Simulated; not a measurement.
# Electron–phonon scattering in TaZnB in the AlB2 type

Aim: how strongly do electrons couple to phonons in TaZnB in the AlB2 type, and what resistivity does that give?

Method: DFT PBEsol, scalar-relativistic, plane waves, PAW; PAW set soft_1.

The structure was built from a prototype and need not be the compound's stable phase.

### Step 1. The starting structure

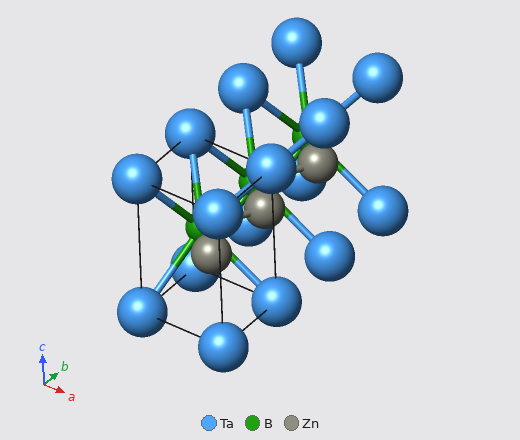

Start, viewed slightly off an axis; tantalum blue, boron green, zinc grey. 1×3×1 cells are drawn. Bonds to atoms that aren't drawn are left out. Some periodic images of atoms are drawn too.

### Step 2. Rough relaxation

The start is far from rest, so a relaxation with loose thresholds does the first part.

Input file input.yaml:

```yaml
crystal:
  lattice:
    - [3.53763, 0.0, 0.0]
    - [-1.76881, 3.06367, 0.0]
    - [0.0, 0.0, 3.71451]
  atoms:
    - { symbol: Ta, position: [0.0, 0.0, 0.0] }
    - { symbol: B, position: [0.33333333, 0.66666667, 0.5] }
    - { symbol: Zn, position: [0.66666667, 0.33333333, 0.5] }
kpoints:
  mp_grid: { grid: [6, 6, 6] }
hamiltonian:
  xc: pbesol
  pseudopotentials: { kind: paw, paw: { folder: soft_1 }, xc_functional: pbe }
scf:
  occupations: { method: gaussian, width: 0.1 }
output:
  forces: true
  stress: true
  eigenvalues: true
relax:
  adjacent_minimum: "off"
  f_tol: 0.05
  max_steps: 80
  cell: { stress_tol: 0.5 }
```

Launch:

```sh
dft run input.yaml --threads 4 --pin off --max-ram 12288MiB --backend cpu --events-out ev --progress --plain --runs-dir out
```

Numbers of over 12 decimals in the logs are rounded to 6 here.

Log:

```text
The last accepted step is kept in <dir> (removed where the run ends without a failure and the disk answers)
Engine: dft, x86_64-unknown-linux-gnu
Pseudopotentials: kind: paw
Pseudopotential: Ta, paw, valence charge 13, recommended cutoff 420 eV (normal), soft_1/Ta.paw
Pseudopotential: B, paw, valence charge 3, recommended cutoff 420 eV (normal), soft_1/B.paw
Pseudopotential: Zn, paw, valence charge 12, recommended cutoff 420 eV (normal), soft_1/Zn.paw
Functional definition: PBEsol
  exchange = pbesol_x
  correlation = pbesol_c
Crystal: 3 atoms, lattice volume = 40.258 Å³
Basis set: ecut = 420 eV, 787 PW (Γ), exchange–correlation on 48×48×50 points (8 copies of the dense FFT grid, shifted against one another)
Bands: 18, of which v1, the nominal top of the filled ones, is band 14 counted from 1 (13 counted from 0)
Symmetry: 12 space group operations
Space group: P-6m2 (ITA 187), of the structure as read, at distance tolerance 3.4e-5 Å
k-points: 28 of 216 (time reversal used)
Non-local potential: Ta, projectors of the file, l = 0: 3, l = 1: 2, l = 2: 2, l = 3: 1
Non-local potential: B, projectors of the file, l = 0: 2, l = 1: 2, l = 2: 1
Non-local potential: Zn, projectors of the file, l = 0: 2, l = 1: 2, l = 2: 3, l = 3: 1
PAW form: soft (Blöchl's): semilocal exchange-correlation on the pseudo side does not see the compensation charge
PAW frozen core: Ta, regenerated for the run's functional, and the local potential with it (the file was generated under x = pbe(κ = 0.804, μ = 0.219515), c = pbe(β = 0.066725))
PAW frozen core: B, regenerated for the run's functional, and the local potential with it (the file was generated under x = pbe(κ = 0.804, μ = 0.219515), c = pbe(β = 0.066725))
PAW frozen core: Zn, regenerated for the run's functional, and the local potential with it (the file was generated under x = pbe(κ = 0.804, μ = 0.219515), c = pbe(β = 0.066725))
PAW one-centre angular grid: Ta, 590 points (default); XC on 64 Gauss nodes
PAW one-centre angular grid: B, 110 points (default); XC on 64 Gauss nodes
PAW one-centre angular grid: Zn, 590 points (default); XC on 64 Gauss nodes
Initial density: superposition of atomic densities (chi_scale 0.1, normalization cell, long waves kept (reshape's long-wave potential 0.00 eV rms))
Initial wavefunctions: pseudopotential atomic-orbital guess
Functional: x = pbesol(κ = 0.804, μ = 0.123457), c = pbesol(β = 0.046)
SCF iter   1: F=—  HF=-13241.988635 eV  |F-HF|=—  |Δ(HF+E_count)|=         —  Δρ=1.24e-1  dr2=5.41e0  ethr=3.10e-3  ⟨swp⟩=5.0  Hψ=2640  notcnv=0
preconditioner: auto → none  [insulator: Δε(μ)=0.211 eV  Ē_g=7.722 eV  σ=0.100 eV  W_gap=0.58  n_scr=8 (ndim 8)  ℏωp=26.2 eV  f_vac=0.000  D(μ)=0.63/eV (n_scr^D=0)  ε∞_Penn≈12.5]
SCF iter   2: F=—  HF=-13240.724751 eV  |F-HF|=—  |Δ(HF+E_count)|=    1.26e0  Δρ=2.31e-2  dr2=1.58e-1  ethr=3.10e-3  ⟨swp⟩=2.8  Hψ=1153  notcnv=0
SCF iter   3: F=—  HF=-13240.662674 eV  |F-HF|=—  |Δ(HF+E_count)|=   6.21e-2  Δρ=1.03e-2  dr2=3.66e-2  ethr=5.65e-4  ⟨swp⟩=2.0  Hψ=1105  notcnv=0
SCF iter   4: F=—  HF=-13240.656681 eV  |F-HF|=—  |Δ(HF+E_count)|=   5.99e-3  Δρ=2.46e-3  dr2=8.47e-4  ethr=1.31e-4  ⟨swp⟩=2.0  Hψ=745  notcnv=0
SCF iter   5: F=—  HF=-13240.657296 eV  |F-HF|=—  |Δ(HF+E_count)|=   6.16e-4  Δρ=1.00e-3  dr2=2.58e-4  ethr=3.02e-6  ⟨swp⟩=2.1  Hψ=842  notcnv=0
SCF iter   6: F=—  HF=-13240.657262 eV  |F-HF|=—  |Δ(HF+E_count)|=   3.38e-5  Δρ=1.56e-4  dr2=1.46e-5  ethr=9.22e-7  ⟨swp⟩=2.0  Hψ=773  notcnv=0
SCF iter   7: F=—  HF=-13240.657259 eV  |F-HF|=—  |Δ(HF+E_count)|=   2.97e-6  Δρ=1.07e-5  dr2=3.31e-8  ethr=3.57e-10  ⟨swp⟩=4.6  Hψ=2804  notcnv=0
SCF iter   8: F=-13240.657259 eV  HF=-13240.657259 eV  |F-HF|=5.29e-10  |Δ(HF+E_count)|=   5.87e-9  Δρ=1.30e-6  dr2=8.62e-10  ethr=1.18e-10  ⟨swp⟩=2.0  Hψ=1777  notcnv=0
SCF 1 converged in 8 iterations: F = -13240.657259 eV  dr2 = 8.62e-10
  greatest PAW one-centre occupation: 0.999 electrons in one spin orbital (limit 2), on the Ta atom at site 0 (counted from 0), in its partial waves of l = 0
relax step   1: F+E_penalty+E_count = -13240.65725949 eV  Δ(F+E_penalty+E_count) = +0.000e0 eV  max|allowed force component| = 8.018e-17 eV/Å  Δτ_max = 0.0000 Å  P = -19.368 GPa  Ω = 40.258 Å³  (8 SCF iters, dr2 threshold 1.00e-7 eV, accepted)
Crystal: 3 atoms, lattice volume = 37.413 Å³
Basis set: ecut = 420 eV, 725 PW (Γ), exchange–correlation on 48×48×50 points (8 copies of the dense FFT grid, shifted against one another)
Initial density: handed on by an earlier stage of this run
Initial wavefunctions: those handed on with the density
iter 1 solved again at ethr=1.72e-4 eV; its pass at ethr=3.10e-3 eV (dr2=4.83e-2 eV) is discarded
SCF iter   1: F=—  HF=-13241.024583 eV  |F-HF|=—  |Δ(HF+E_count)|=         —  Δρ=1.19e-2  dr2=4.99e-2  ethr=1.72e-4  ⟨swp⟩=1.0  Hψ=3093  notcnv=0
preconditioner: auto → none  [insulator: Δε(μ)=0.201 eV  Ē_g=8.829 eV  σ=0.100 eV  W_gap=0.74  n_scr=8 (ndim 8)  ℏωp=27.1 eV  f_vac=0.000  D(μ)=0.54/eV (n_scr^D=0)  ε∞_Penn≈10.5]
SCF iter   2: F=—  HF=-13241.011505 eV  |F-HF|=—  |Δ(HF+E_count)|=   1.31e-2  Δρ=4.45e-3  dr2=3.33e-3  ethr=1.72e-4  ⟨swp⟩=2.0  Hψ=891  notcnv=0
SCF iter   3: F=—  HF=-13241.010250 eV  |F-HF|=—  |Δ(HF+E_count)|=   1.25e-3  Δρ=1.01e-3  dr2=3.48e-4  ethr=1.19e-5  ⟨swp⟩=2.0  Hψ=894  notcnv=0
SCF iter   4: F=—  HF=-13241.010279 eV  |F-HF|=—  |Δ(HF+E_count)|=   2.90e-5  Δρ=4.78e-4  dr2=3.12e-5  ethr=1.24e-6  ⟨swp⟩=2.0  Hψ=773  notcnv=0
SCF iter   5: F=—  HF=-13241.010312 eV  |F-HF|=—  |Δ(HF+E_count)|=   3.33e-5  Δρ=1.26e-4  dr2=4.17e-6  ethr=1.12e-7  ⟨swp⟩=2.0  Hψ=752  notcnv=0
SCF iter   6: F=-13241.010312 eV  HF=-13241.010312 eV  |F-HF|=5.62e-8  |Δ(HF+E_count)|=   1.33e-7  Δρ=1.21e-5  dr2=4.70e-8  ethr=1.07e-9  ⟨swp⟩=3.9  Hψ=2354  notcnv=0
SCF 2 converged in 6 iterations: F = -13241.010312 eV  dr2 = 4.70e-8
relax step   2: F+E_penalty+E_count = -13241.01031194 eV  Δ(F+E_penalty+E_count) = -3.531e-1 eV  max|allowed force component| = 6.168e-17 eV/Å  Δτ_max = 0.0000 Å  P = -8.550 GPa  Ω = 37.413 Å³  energy of the carried Pulay correction = +1.321e-3 eV  (6 SCF iters, dr2 threshold 3.00e-7 eV, accepted)
Crystal: 3 atoms, lattice volume = 35.532 Å³
Basis set: ecut = 420 eV, 677 PW (Γ), exchange–correlation on 48×48×50 points (8 copies of the dense FFT grid, shifted against one another)
iter 1 solved again at ethr=9.13e-5 eV; its pass at ethr=3.10e-3 eV (dr2=2.56e-2 eV) is discarded
SCF iter   1: F=—  HF=-13241.127547 eV  |F-HF|=—  |Δ(HF+E_count)|=         —  Δρ=8.20e-3  dr2=2.59e-2  ethr=9.13e-5  ⟨swp⟩=1.3  Hψ=3541  notcnv=0
preconditioner: auto → none  [insulator: Δε(μ)=0.131 eV  Ē_g=9.236 eV  σ=0.100 eV  W_gap=0.64  n_scr=8 (ndim 8)  ℏωp=27.9 eV  f_vac=0.000  D(μ)=0.55/eV (n_scr^D=0)  ε∞_Penn≈10.1]
SCF iter   2: F=—  HF=-13241.119461 eV  |F-HF|=—  |Δ(HF+E_count)|=   8.09e-3  Δρ=3.01e-3  dr2=1.18e-3  ethr=9.13e-5  ⟨swp⟩=2.0  Hψ=884  notcnv=0
SCF iter   3: F=—  HF=-13241.119057 eV  |F-HF|=—  |Δ(HF+E_count)|=   4.04e-4  Δρ=7.63e-4  dr2=1.33e-4  ethr=4.21e-6  ⟨swp⟩=2.5  Hψ=1053  notcnv=0
SCF iter   4: F=—  HF=-13241.119074 eV  |F-HF|=—  |Δ(HF+E_count)|=   1.70e-5  Δρ=3.83e-4  dr2=1.53e-5  ethr=4.77e-7  ⟨swp⟩=2.1  Hψ=771  notcnv=0
SCF iter   5: F=—  HF=-13241.119098 eV  |F-HF|=—  |Δ(HF+E_count)|=   2.34e-5  Δρ=1.47e-4  dr2=3.02e-6  ethr=5.47e-8  ⟨swp⟩=2.0  Hψ=793  notcnv=0
SCF iter   6: F=-13241.119099 eV  HF=-13241.119099 eV  |F-HF|=1.37e-8  |Δ(HF+E_count)|=   1.45e-6  Δρ=2.48e-5  dr2=7.72e-8  ethr=1.07e-9  ⟨swp⟩=4.8  Hψ=2900  notcnv=0
SCF 3 converged in 6 iterations: F = -13241.119099 eV  dr2 = 7.72e-8
relax step   3: F+E_penalty+E_count = -13241.11909903 eV  Δ(F+E_penalty+E_count) = -1.088e-1 eV  max|allowed force component| = 8.327e-17 eV/Å  Δτ_max = 0.0000 Å  P = +1.378 GPa  Ω = 35.532 Å³  energy of the carried Pulay correction = +2.230e-3 eV  (6 SCF iters, dr2 threshold 3.00e-7 eV, accepted)
[...]
relax step   4: F+E_penalty+E_count = -13241.12145083 eV  Δ(F+E_penalty+E_count) = -2.352e-3 eV  max|allowed force component| = 1.203e-16 eV/Å  Δτ_max = 0.0000 Å  P = -0.078 GPa  Ω = 35.733 Å³  energy of the carried Pulay correction = +2.118e-3 eV  (6 SCF iters, dr2 threshold 3.00e-7 eV, accepted)
Basis set: ecut = 420 eV, 689 PW (Γ), exchange–correlation on 48×48×48 points (8 copies of the dense FFT grid, shifted against one another)
Initial wavefunctions: pseudopotential atomic-orbital guess (no wavefunctions were taken with the density)
iter 1 solved again at ethr=1.09e-7 eV; its pass at ethr=3.10e-3 eV (dr2=3.06e-5 eV) is discarded
SCF iter   1: F=—  HF=-13241.119921 eV  |F-HF|=—  |Δ(HF+E_count)|=         —  Δρ=2.38e-4  dr2=4.92e-6  ethr=1.09e-7  ⟨swp⟩=3.2  Hψ=3999  notcnv=0
preconditioner: auto → none  [insulator: Δε(μ)=0.165 eV  Ē_g=9.306 eV  σ=0.100 eV  W_gap=0.76  n_scr=8 (ndim 8)  ℏωp=27.8 eV  f_vac=0.000  D(μ)=0.46/eV (n_scr^D=0)  ε∞_Penn≈9.9]
SCF iter   2: F=—  HF=-13241.119909 eV  |F-HF|=—  |Δ(HF+E_count)|=   1.13e-5  Δρ=1.94e-4  dr2=4.92e-6  ethr=1.76e-8  ⟨swp⟩=2.0  Hψ=709  notcnv=0
SCF iter   3: F=—  HF=-13241.119910 eV  |F-HF|=—  |Δ(HF+E_count)|=   8.62e-7  Δρ=1.37e-4  dr2=3.67e-6  ethr=1.76e-8  ⟨swp⟩=2.0  Hψ=779  notcnv=0
SCF iter   4: F=—  HF=-13241.119911 eV  |F-HF|=—  |Δ(HF+E_count)|=   1.28e-6  Δρ=5.51e-6  dr2=4.01e-9  ethr=1.31e-8  ⟨swp⟩=2.0  Hψ=712  notcnv=0
SCF iter   5: F=—  HF=-13241.119911 eV  |F-HF|=—  |Δ(HF+E_count)|=   5.06e-7  Δρ=1.07e-6  dr2=3.81e-10  ethr=1.43e-11  ⟨swp⟩=2.1  Hψ=791  notcnv=0
SCF iter   6: F=-13241.119911 eV  HF=-13241.119911 eV  |F-HF|=1.46e-11  |Δ(HF+E_count)|=  7.64e-11  Δρ=2.32e-7  dr2=2.02e-11  ethr=1.36e-12  ⟨swp⟩=2.2  Hψ=1803  notcnv=0
SCF 5 converged in 6 iterations: F = -13241.119911 eV  dr2 = 2.02e-11
relax step   5: F+E_penalty+E_count = -13241.11991088 eV  Δ(F+E_penalty+E_count) = +1.540e-3 eV  max|allowed force component| = 1.110e-16 eV/Å  Δτ_max = 0.0000 Å  P = -0.101 GPa  Ω = 35.733 Å³  stress off target by 2.01e-1 GPa  SCF on the basis re-selected at this cell (its energy is not comparable with the rows above)  (6 SCF iters)
basis re-selected at this cell: Δ(F+E_penalty+E_count) = +1.540e-3 eV, ΔP = -0.023 GPa vs the last step (what re-selecting the basis moved, of the pressure what is left beyond the Pulay correction that the steps carried, after the strain that the cell walked since its last selection, with what the two solves' SCF thresholds leave and, on support functions, any second-order correction that the steps lacked; it is no measure of the basis error at this ecutwfc). The dense FFT grid was sized anew with the basis: this SCF ran on 24×24×24 points, the steps before it on 24×24×25, so part of this shift can come from that change (see relax.cell in the input reference). [rest of the remark cut]
SCF converged after 6 iterations
Free energy (F): -13241.119911 eV
Harris-Foulkes:  -13241.119911 eV  (|F-HF|=1.46e-11)
Internal energy: -13241.117618 eV  (E = F + TS)
E sigma→0 (E₀):  -13241.118764 eV
Entropy (-TS):   -0.002293 eV (-0.764 meV/atom)
Fermi energy:    16.609482 eV
--- Per-component energies (eV) ---
  E_band       = -7.427877
  E_kinetic    = 593.333425
  E_local      = -2297.973012  (includes V_loc(G=0)·N_el)
  E_nonlocal   = 812.624622
  E_hartree    = 866.527281
  E_xc         = -432.024417
  E_vxc        = -327.106607  (∫ρ·V_xc dr)
  E_paw        = -10112.269890  (= ΣΔE_a)
  E_vpaw       = -521.360726  (= ΣTr[D̂ρ^β])
  E_aug_tail   = -0.000155  (compensation charges beyond the density's cutoff)
  E_ewald      = -2672.361250
  E_core_change = 1.025780  (= ΣΔE_core)
  E_smearing   = -0.002293  (= −TS)
  E_closure    = 0.000000  (closes the sum)
  Σ components = -13241.119911   (vs F -13241.119911, Δ=0.00e0)
--- Forces (eV/Å), atoms counted from 1 ---
  atom   1  Ta    -0.00000000    -0.00000000     0.00000000
  atom   2  B     -0.00000000    -0.00000000     0.00000000
  atom   3  Zn     0.00000000     0.00000000     0.00000000
  max |Σ_I F_I| component: 5.55e-17 eV/Å
--- Stress (GPa, compression-positive) ---
       -0.201285       0.000000       0.000000
        0.000000      -0.201285       0.000000
        0.000000       0.000000       0.099406
  P = ⅓ Tr σ = -0.1011 GPa (-1.011 kbar)
--- Band table (eV; the first three rows and the last of 28) ---
  k-point 0: bands = [... 10 lower, 14.2304, 14.2304, 14.5374, 16.5246, 18.4888, 18.4888, 20.3880, 21.0055]
  k-point 1: bands = [... 10 lower, 13.5457, 14.6011, 14.6011, 16.8109, 17.5583, 17.5583, 20.6911, 21.0534]
  k-point 2: bands = [... 10 lower, 11.3223, 15.6390, 15.6390, 16.5218, 16.5218, 18.2346, 19.4954, 19.4954]
  k-point 27: bands = [... 10 lower, 9.9982, 13.0820, 13.4183, 14.1079, 19.0853, 20.8138, 20.9297, 21.3467]
--- Relaxed structure (4 steps of the walk, 4 accepted, 1 SCFs on fresh bases) ---
  F+E_penalty+E_count = -13241.11991088 eV   max|allowed force component| = 1.110e-16 eV/Å   (the final SCF, on the basis selected at the relaxed cell)
  cell:  # Å, volume = 35.7327 Å³
    - [3.519323, -2.8718162391576607e-6, 0.0]
    - [-1.759659, 3.047825, 0.0]
    - [0.0, 0.0, 3.331325]
  atoms:
    - { symbol: Ta, position: [0, 0, 0.0] }
    - { symbol: B, position: [0.333333, 0.666667, 0.5] }
    - { symbol: Zn, position: [0.666667, 0.333333, 0.5] }
```

Run time: 1.5 s. Hardware: 4 threads of AMD EPYC 9R45 (Zen 5), shared host; peak memory 0.5 GiB; 4.6 s of CPU time.

Step by step:

| step | energy less that of the first step (eV) | largest force component (eV/Å) | pressure (GPa) | volume (Å³) |
| --- | --- | --- | --- | --- |
| 1 | 0.0000 | 0.0000 | -19.37 | 40.26 |
| 2 | -0.3531 | 0.0000 | -8.55 | 37.41 |
| 3 | -0.4618 | 0.0000 | 1.38 | 35.53 |
| 4 | -0.4642 | 0.0000 | -0.08 | 35.73 |
| 5* | -0.4627 | 0.0000 | -0.10 | 35.73 |

Relaxation steps marked * repeat the geometry before them on a plane-wave basis chosen anew for their cell, so energy and pressure can jump there.

The run keeps the 12 symmetry operations that it works with, so distortions that break them were not tested.

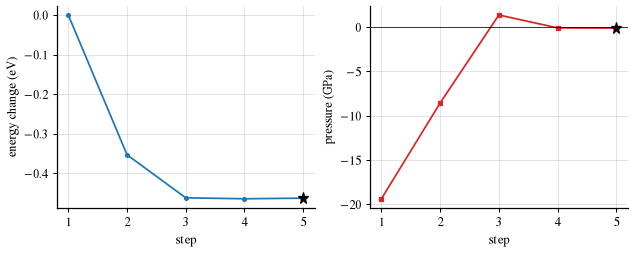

Energy and pressure along the relaxation. Stars mark steps on a basis chosen anew.

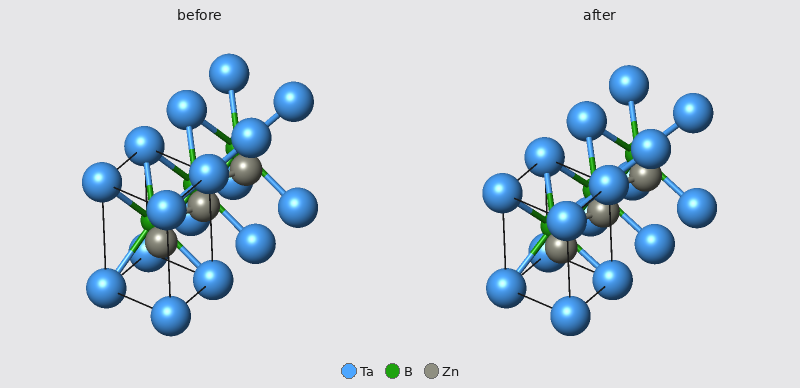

Before and after, at one scale. Bonds to atoms that aren't drawn are left out.

| conventional cell, symmetrised | before | after | change |
| --- | --- | --- | --- |
| a (Å) | 3.538 | 3.519 | -0.5 % |
| b (Å) | 3.538 | 3.519 | -0.5 % |
| c (Å) | 3.715 | 3.331 | -10.3 % |
| volume (Å³/atom) | 13.42 | 11.91 | -11.2 % |

Final coordinates:

```xyz
3
Lattice="3.5193 0.0000 0.0000 -1.7597 3.0478 0.0000 0.0000 0.0000 3.3313" Properties=species:S:1:pos:R:3 pbc="T T T"
Ta    0.0000    0.0000    0.0000
B     0.0000    2.0319    1.6657
Zn    1.7597    1.0159    1.6657
```

This step gave:

* pressure: -0.1011 GPa
* volume per atom: 11.91 Å³/atom
* metallic on mesh: yes
* gap on the k-mesh: 0 eV

The largest force is now zero by symmetry and the largest stress component 0.20 GPa.

### Step 3. Relaxing cell and atoms

Lattice constant and positions set the bands and the force constants, so the cell is relaxed first.

input.yaml, the sections that differ from step 2:

```yaml
crystal:
  lattice:
    - [3.5193231814, -2.8718e-06, 0.0]
    - [-1.7596591036, 3.0478247151, 0.0]
    - [0.0, 0.0, 3.3313250402]
  atoms:
    - { symbol: Ta, position: [0.0, 0.0, 0.0] }
    - { symbol: B, position: [0.3333333333, 0.6666666667, 0.5] }
    - { symbol: Zn, position: [0.6666666667, 0.3333333333, 0.5] }
kpoints:
  mp_grid: { grid: [9, 9, 10] }
relax:
  adjacent_minimum: "off"
  f_tol: 0.005
  max_steps: 80
  cell: { stress_tol: 0.05 }
# hamiltonian, scf, output: as in step 2
```

Log:

```text
[the first part of the log is left out]
  E_paw        = -10112.211420  (= ΣΔE_a)
  E_vpaw       = -521.278169  (= ΣTr[D̂ρ^β])
  E_aug_tail   = -0.000142  (compensation charges beyond the density's cutoff)
  E_ewald      = -2672.722706
  E_core_change = 1.025780  (= ΣΔE_core)
  E_smearing   = -0.002662  (= −TS)
  E_closure    = 0.000000  (closes the sum)
  Σ components = -13241.122791   (vs F -13241.122791, Δ=0.00e0)
[...]
--- Stress (GPa, compression-positive) ---
       -0.009749       0.000000      -0.000000
        0.000000      -0.009749       0.000000
        0.000000       0.000000       0.005020
  P = ⅓ Tr σ = -0.0048 GPa (-0.048 kbar)
--- Band table (eV; the first three rows and the last of 72) ---
[...]
--- Relaxed structure (4 steps of the walk, 4 accepted, 1 SCFs on fresh bases) ---
[...]
cell:  # Å, volume = 35.7202 Å³
    - [3.512757, -2.8664696058797595e-6, 0]
    - [-1.756376, 3.042138, 0]
    - [0, 0, 3.342625]
  atoms:
    - { symbol: Ta, position: [0, 0, 0] }
    - { symbol: B, position: [0.333333, 0.666667, 0.500000] }
    - { symbol: Zn, position: [0.666667, 0.333333, 0.500000] }
```

It took 2.5 s on 4 threads; peak memory 0.56 GiB; 8.4 s of CPU time.

Step by step:

| step | energy less that of the first step (eV) | largest force component (eV/Å) | pressure (GPa) | volume (Å³) |
| --- | --- | --- | --- | --- |
| 1 | 0.0000 | 0.0000 | -0.15 | 35.73 |
| 2 | -0.0003 | 0.0000 | -0.50 | 35.80 |
| 3 | -0.0005 | 0.0000 | -0.14 | 35.74 |
| 4 | -0.0005 | 0.0000 | 0.00 | 35.72 |
| 5 | -0.0005 | 0.0000 | 0.00 | 35.72 |

The log counts 1 steps on a newly chosen plane-wave basis, not all of them marked here; energy and pressure can jump at such steps.

| conventional cell, symmetrised | before | after | change |
| --- | --- | --- | --- |
| a (Å) | 3.519 | 3.513 | -0.2 % |
| b (Å) | 3.519 | 3.513 | -0.2 % |
| c (Å) | 3.331 | 3.343 | +0.3 % |
| volume (Å³/atom) | 11.91 | 11.91 | -0.0 % |

The relaxed structure:

```xyz
3
Lattice="3.5128 0.0000 0.0000 -1.7564 3.0421 0.0000 0.0000 0.0000 3.3426" Properties=species:S:1:pos:R:3 pbc="T T T"
Ta    0.0000    0.0000    0.0000
B     0.0000    2.0281    1.6713
Zn    1.7564    1.0140    1.6713
```

Numbers from this step:

```
pressure : -0.004826 GPa
```

The largest force is now zero by symmetry and the largest stress component 0.0097 GPa.

### Step 4. Relaxing tightly for phonons

No force is left; the cell is relaxed once more with another smearing and tight thresholds.

input.yaml, the sections that differ from step 3:

```yaml
crystal:
  lattice:
    - [3.5127568376, -2.8665e-06, 0.0]
    - [-1.7563759363, 3.0421380919, 0.0]
    - [0.0, 0.0, 3.3426250835]
  atoms:
    - { symbol: Ta, position: [0.0, 0.0, 0.0] }
    - { symbol: B, position: [0.3333333333, 0.6666666667, 0.5] }
    - { symbol: Zn, position: [0.6666666667, 0.3333333333, 0.5] }
kpoints:
  mp_grid: { grid: [9, 9, 8] }
scf:
  occupations: { method: methfessel_paxton, width: 0.2 }
relax:
  adjacent_minimum: "off"
  f_tol: 0.001
  max_steps: 60
  cell: { stress_tol: 0.01 }
# hamiltonian, output: as in step 3
```

Log:

```text
[the first part of the log is left out]
  E_paw        = -10112.221031  (= ΣΔE_a)
  E_vpaw       = -521.292634  (= ΣTr[D̂ρ^β])
  E_aug_tail   = -0.000142  (compensation charges beyond the density's cutoff)
  E_ewald      = -2672.722706
  E_core_change = 1.025780  (= ΣΔE_core)
  E_smearing   = 0.000830  (= −TS)
  E_closure    = 0.000000  (closes the sum)
  Σ components = -13241.121350   (vs F -13241.121350, Δ=0.00e0)
[...]
--- Stress (GPa, compression-positive) ---
        0.000735       0.000000       0.000000
        0.000000       0.000735      -0.000000
        0.000000      -0.000000       0.002830
  P = ⅓ Tr σ = 0.0014 GPa (0.014 kbar)
--- Band table (eV; the first three rows and the last of 60) ---
[...]
--- Relaxed structure (1 steps of the walk, 1 accepted, 1 SCFs on fresh bases) ---
[...]
cell:  # Å, volume = 35.7202 Å³
    - [3.512757, -2.8665220434559252e-6, 0.0]
    - [-1.756376, 3.042138, 0.0]
    - [0.0, 0.0, 3.3426250835]
  atoms:
    - { symbol: Ta, position: [0.0, 0.0, 0.0] }
    - { symbol: B, position: [0.333333, 0.666667, 0.500000] }
    - { symbol: Zn, position: [0.666667, 0.333333, 0.500000] }
```

The job ended after 0.99 s (4 threads; peak memory 0.54 GiB).

Little changed from the start: no atom moved by 0.005 Å and no cell edge by 0.1 %.

This step gave:

```yaml
pressure: 0.001433 GPa
```

The largest force is now zero by symmetry and the largest stress component 0.0028 GPa, small enough for phonons.

(Part 1 of 3 ends here.)

[Logs are printed without paths, hosts, clocks, repeated set-up lines and the standing remarks that a program may print on its own settings, such as how far it seeks lower states.]

[Hosts, paths, dates, database ids (printed as entryN), source tags and the programs' standing remarks are cut or masked in the printed files.]
